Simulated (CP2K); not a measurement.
# [AuF4]− (SMILES [F][Au-]([F])([F])[F]): GFN1-xTB

Aim: the energy difference between two shapes of [AuF4]− at GFN1-xTB, from 2 runs. 

The calculation is run with CP2K 2026.2.

4 further runs of the same task are left out: 2 that didn't finish, 2 set aside as unsound or not needed.

### 1 The molecule

[AuF4]− has 5 atoms, charge -1, and is taken as a singlet. As SMILES, `[F][Au-]([F])([F])[F]`. The shape comes from GFN2-xTB, which is rough for such elements, and wasn't checked as a minimum.

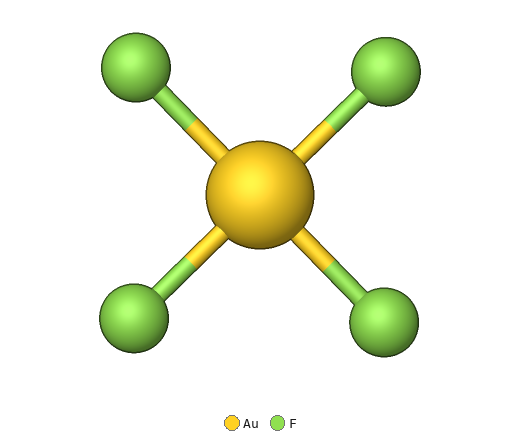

The structure, seen from a chosen angle (gold amber, fluorine green).

### 2 Energy and forces at GFN1-xTB

gas.inp reads:

```
&GLOBAL
 PROJECT_NAME gas
 RUN_TYPE ENERGY_FORCE
 PRINT_LEVEL MEDIUM
&END GLOBAL

&FORCE_EVAL
 METHOD QS
 &DFT
  CHARGE -1
  &QS
   METHOD XTB
   EPS_DEFAULT 1.0E-10
   &XTB
    GFN_TYPE 1
    CHECK_ATOMIC_CHARGES F
   &END XTB
  &END QS
  &POISSON
   PERIODIC NONE
   POISSON_SOLVER ANALYTIC
  &END POISSON
  &SCF
   SCF_GUESS ATOMIC
   EPS_SCF 1.0E-06
   MAX_SCF 50
   &OT
    MINIMIZER DIIS
    PRECONDITIONER FULL_ALL
   &END OT
   &OUTER_SCF
    EPS_SCF 1.0E-06
    MAX_SCF 5
   &END OUTER_SCF
  &END SCF
  &PRINT
   &MOMENTS
    PERIODIC F
    REFERENCE COM
    MAX_MOMENT 1
   &END MOMENTS
   &MO_CUBES
    NLUMO 3
    NHOMO -1
    WRITE_CUBE F
   &END MO_CUBES
   &HIRSHFELD OFF
   &END HIRSHFELD
  &END PRINT
 &END DFT
 &SUBSYS
  &CELL
   ABC 19.7 19.7 16
   PERIODIC NONE
  &END CELL
  &COORD
   UNIT bohr
   Au    -0.0005102    -0.0002079    -0.0009071
   F      3.5380019    -0.0489061     0.0099211
   F      0.0508903     3.5385878     0.0144186
   F     -3.5393814     0.0492085    -0.0076534
   F     -0.0490006    -3.5387011    -0.0157792
  &END COORD
  &TOPOLOGY
   &CENTER_COORDINATES
   &END CENTER_COORDINATES
  &END TOPOLOGY
 &END SUBSYS
 &PRINT
  &FORCES ON
  &END FORCES
 &END PRINT
&END FORCE_EVAL
```

Command:

```
$ OMP_NUM_THREADS=1 cp2k.psmp -i gas.inp > gas.out 2>&1
```

Log:

```text
CP2K| version string:                                       CP2K version 2026.2
[...]
 GLOBAL| Method name                                                        CP2K
[...]
 GLOBAL| Run type                                                   ENERGY_FORCE
[...]
                             - Atoms:                                          5
[...]
                             - Spherical basis functions:                     25
[...]
 Number of electrons:                                                         40
[...]
     1 OT DIIS     0.15E+00    0.0     0.19725102       -24.3774981097 -2.44E+01
[...]
     8 OT DIIS     0.15E+00    0.0     0.00000006       -24.8057586654 -1.26E-10
  *** SCF run converged in     8 steps ***
[...]
 TB_DIPOLE| Moment [Debye]         -0.00144586      -0.00141608      -0.00513992
 TB_DIPOLE| Derivative [a.u.]       0.00000000       0.00000000       0.00000000
[...]
 ENERGY| Total FORCE_EVAL ( QS ) energy [hartree]            -24.805758665442056
 FORCES| Atomic forces [hartree/bohr]
 FORCES|   Atom     x               y               z               |f|
 FORCES|      1  6.43538126E-05  9.60907569E-05  1.17692897E-04   1.65004438E-04
 FORCES|      2  1.07010497E-02 -1.72279857E-04 -2.33200739E-05   1.07024618E-02
 FORCES|      3  9.25207008E-05  1.06534679E-02  3.65426732E-05   1.06539323E-02
 FORCES|      4 -1.06682714E-02  1.43448049E-04 -7.63168454E-05   1.06695087E-02
 FORCES|      5 -1.89652757E-04 -1.07207269E-02 -5.45986506E-05   1.07225432E-02
 FORCES| Sum     2.43132337E-17 -8.67361738E-18 -1.35525272E-19
 FORCES| Total atomic force                                       2.58144018E-17
[...]
```

It took 3 s on 1 thread of AMD EPYC, shared host; peak memory 0.19 GiB.

### 3 The distorted shape

molecule.inp reads:

```
&global
  project molecule
  run_type ENERGY_FORCE
  print_level MEDIUM
&end global

&force_eval
  method QS
  &dft
    charge -1
    &qs
      method XTB
      eps_default 1.0E-10
      &xtb
        gfn_type 1
        check_atomic_charges F
      &end xtb
    &end qs
    &poisson
      periodic NONE
      poisson_solver ANALYTIC
    &end poisson
    ! self-consistent field
    &scf
      scf_guess ATOMIC
      eps_scf 1.0E-06
      max_scf 50
      &ot
        minimizer DIIS
        preconditioner FULL_ALL
      &end ot
      &outer_scf
        eps_scf 1.0E-06
        max_scf 5
      &end outer_scf
    &end scf
    &print
      &moments
        periodic F
        reference COM
        max_moment 1
      &end moments
      &mo_cubes
        nlumo 3
        nhomo -1
        write_cube F
      &end mo_cubes
      &hirshfeld OFF
      &end hirshfeld
    &end print
  &end dft
  &subsys
    &cell
      abc 19.7 19.7 16.1
      periodic NONE
    &end cell
    &coord
      UNIT bohr
      Au     0.0857690    -0.0259932     0.0747538
      F      3.5800767    -0.0814982    -0.0374808
      F      0.0618375     3.6159890    -0.0089119
      F     -3.4546405     0.0775619     0.0589254
      F     -0.0914590    -3.3882260    -0.1949876
    &end coord
    &topology
      &center_coordinates
      &end center_coordinates
    &end topology
  &end subsys
  &print
    &forces ON
    &end forces
  &end print
&end force_eval
```

Command:

```
$ OMP_NUM_THREADS=1 cp2k.psmp molecule.inp > molecule.out
```

Log:

```text
CP2K| version string:                                       CP2K version 2026.2
[...]
 GLOBAL| Method name                                                        CP2K
[...]
 GLOBAL| Run type                                                   ENERGY_FORCE
[...]
                             - Atoms:                                          5
[...]
                             - Spherical basis functions:                     25
[...]
 Number of electrons:                                                         40
[...]
     1 OT DIIS     0.15E+00    0.1     0.19514056       -24.3805793406 -2.44E+01
[...]
    32 OT DIIS     0.15E+00    0.0     0.00000058       -24.7993437708 -9.59E-12
  *** SCF run converged in    32 steps ***
[...]
 TB_DIPOLE| Moment [Debye]          0.27050165      -0.72646988       0.53930398
 TB_DIPOLE| Derivative [a.u.]       0.00000000       0.00000000       0.00000000
[...]
 ENERGY| Total FORCE_EVAL ( QS ) energy [hartree]            -24.799343770830006
 FORCES| Atomic forces [hartree/bohr]
 FORCES|   Atom     x               y               z               |f|
 FORCES|      1 -1.67207870E-02  5.72024956E-02 -1.00685602E-02   6.04407654E-02
 FORCES|      2  2.04987135E-02 -2.79154537E-03  1.34229922E-03   2.07314193E-02
 FORCES|      3  4.08543058E-03 -3.73806859E-03  5.14460409E-03   7.55849529E-03
 FORCES|      4 -9.82827164E-03 -2.02230735E-03  2.06633717E-03   1.02447255E-02
 FORCES|      5  1.96491458E-03 -4.86505743E-02  1.51531968E-03   4.87138118E-02
 FORCES| Sum    -3.51281504E-17  6.93889390E-18 -3.25260652E-18
 FORCES| Total atomic force                                       3.59543411E-17
[...]
```

Wall time 2.8 s (1 thread of AMD EPYC, shared host); peak memory 0.19 GiB.

### 4 Outcome

At GFN1-xTB:

| quantity | value |
| --- | --- |
| first shape: total energy | -24.80576 Eh |
| first shape: HOMO energy | -5.89 eV |
| first shape: dispersion energy | -2.67 kJ/mol |
| first shape: largest force on an atom | 0.551 eV/Å |
| distorted shape: total energy | -24.79934 Eh |
| distorted shape: HOMO energy | -5.76 eV |
| distorted shape: dispersion energy | -2.68 kJ/mol |
| distorted shape: largest force on an atom | 3.108 eV/Å |
| energy change with the atoms displaced | 0.175 eV |

What this shows: With the atoms displaced the energy rises by 0.17 eV (4.0 kcal/mol). The first shape isn't relaxed at this level, so the change isn't measured from a minimum. The largest force (first shape) is 0.55 eV/Å: the shape isn't a stationary point for this species at this level.
